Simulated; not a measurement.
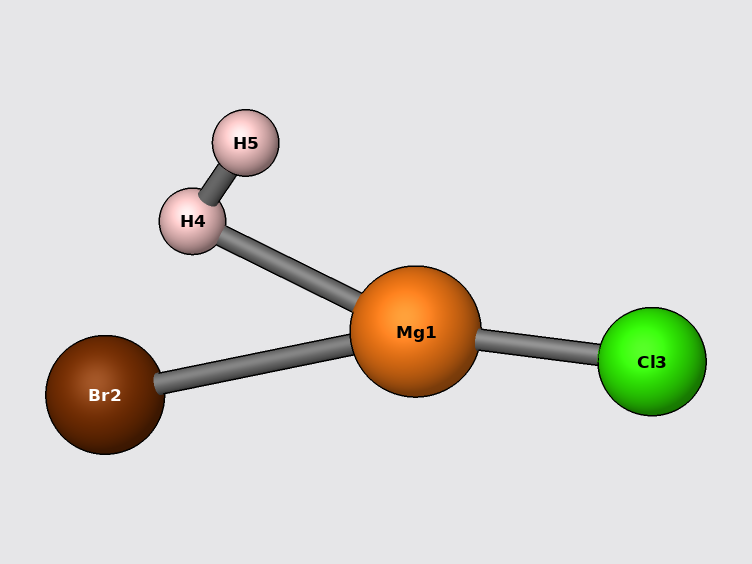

The questions are on Mulliken charges. Geometry: start. Properties computed with RKS PBE0-D4/def2-SVP.

Give the Mulliken charges atom by atom.

```
atom  value (e)
 Mg1       0.58
 Br2      −0.39
 Cl3      −0.28
  H4       0.15
  H5      −0.06
```

Mulliken values depend strongly on the basis set and can even reverse the polarity of a bond.

Timing: the PBE0-D4/def2-SVP run behind this (5 atoms in its input) took 29 s on 2 threads of Arm Neoverse V2. The host was shared with other jobs. The program was a development build.
